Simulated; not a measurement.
# C₂H₉GeOP (SMILES CO[CH2][GeH2][PH2]): what the fields show

```xyz
14

C    -1.6745    1.0897    1.4910
O    -0.7312    0.2077    0.9833
C    -0.7008    0.0947   -0.4025
Ge    0.7092   -1.1991   -0.8857
P     2.7550   -0.4566   -0.0222
H    -2.6920    0.7944    1.2124
H    -1.5026    2.1112    1.1341
H    -1.5926    1.0811    2.5759
H    -1.6650   -0.2514   -0.7958
H    -0.4957    1.0632   -0.8765
H     0.7462   -1.3362   -2.4185
H     0.3965   -2.5697   -0.2719
H     2.8751    0.6559   -0.8875
H     3.5594   -1.3144   -0.8074
```

Method: RHF/def2-SVP.

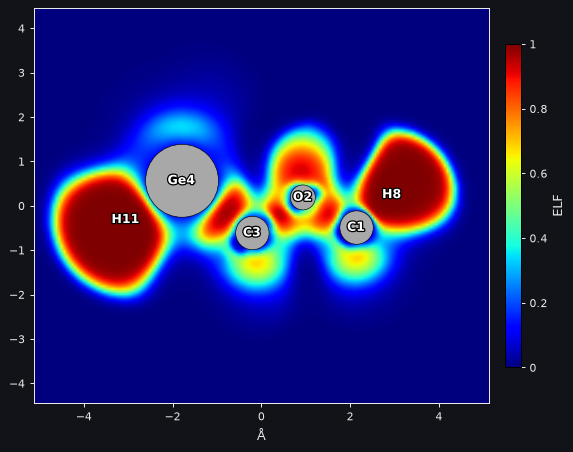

Figure 1. ELF on the plane of atoms O2, C3 and Ge4. Grey discs cover the atomic cores.

Question: Describe what can be read from this map.

Answer:
- Atoms in the plane: C, O, Ge and H.
- C–O (1.39 Å): the ELF peaks at about 0.90 between the atoms; a polar covalent bond.
- C–Ge (1.97 Å): the ELF peaks at about 0.95 in the valence shell of C, 0.7 Å from its nucleus, and is about 0.80 at the midpoint.
- C–H (1.09 Å): the ELF climbs to about 1 towards the hydrogen, as it does in any bond to H: a covalent bond by its length.
- Ge–H (1.54 Å): the ELF climbs to about 1 towards the hydrogen.
- The ELF also peaks beside O2, away from the bonds: lone-pair regions.

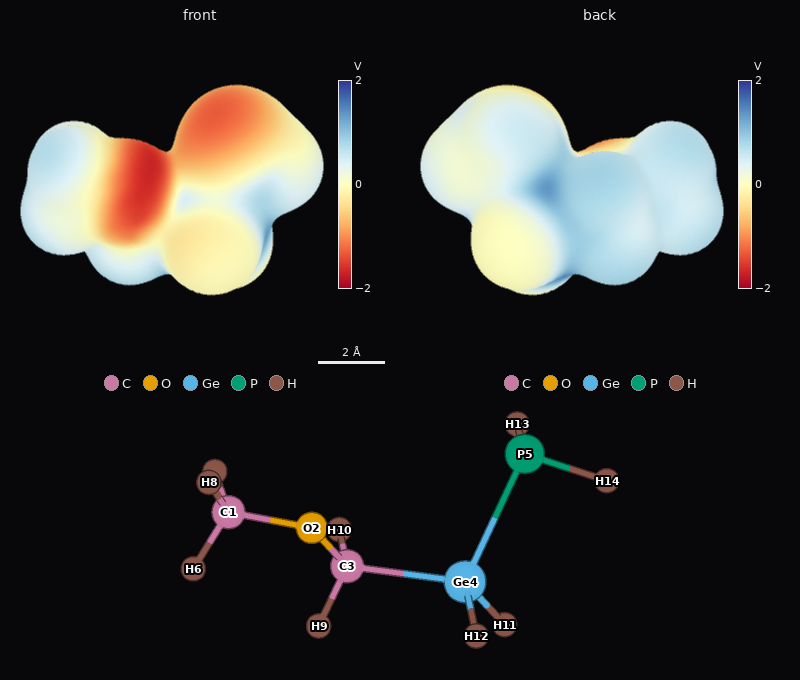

Figure 2. The electrostatic potential painted on the density surface at 0.002 e/bohr³, seen from the front and from behind; the colour scale runs from red (negative) to blue (positive). The bare structure is drawn below in the same view.

Question: Where is the surface potential most negative and most positive?

Answer: The most negative region (about −1.6 V) lies over O2, the most positive (about +1.3 V) over Ge4. O2 is a likely acceptor of a hydrogen bond.

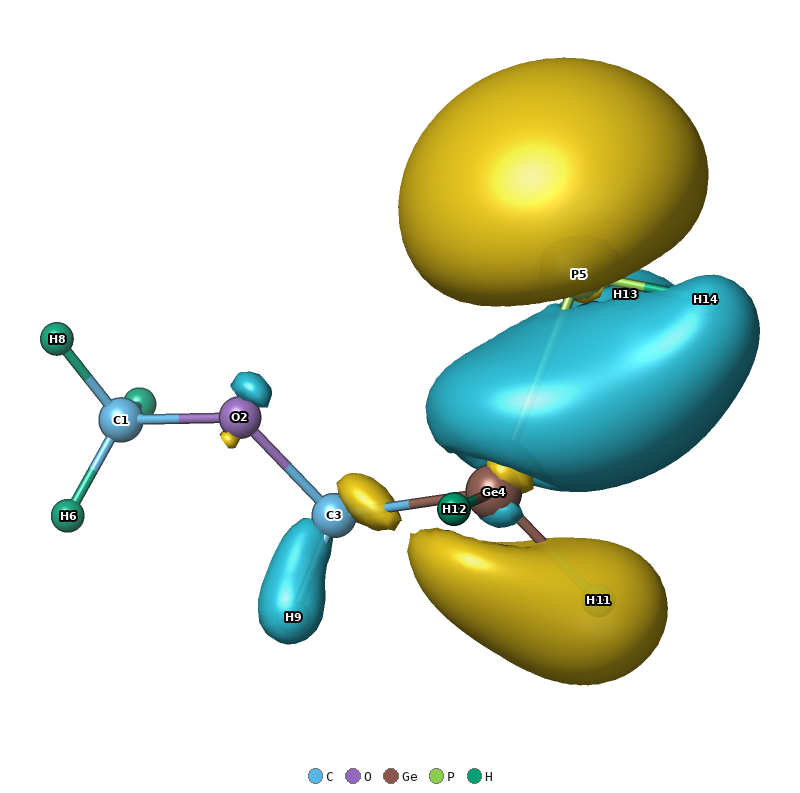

Figure 3. The HOMO at ±0.08 Å⁻³ᐟ² (yellow and cyan are the two phases), seen at a tilt.

Question: Where does this orbital lie, and at what energy?

Answer: By Hirshfeld shares it lies mainly on P5 (about 70 %) and Ge4 (about 15 %); largely a lone pair of P5. Its energy is −9.62 eV.

Cost: the run behind this (14 atoms in its input) took 19 s on 2 threads of Arm Neoverse V2, with a peak memory of 0.35 GiB. Launch command: `dft run input.yaml --threads 2 --pin off --max-ram 3072MiB --backend cpu --events-out ev --progress --plain --runs-dir out`. The host was shared, and the program was a development build.
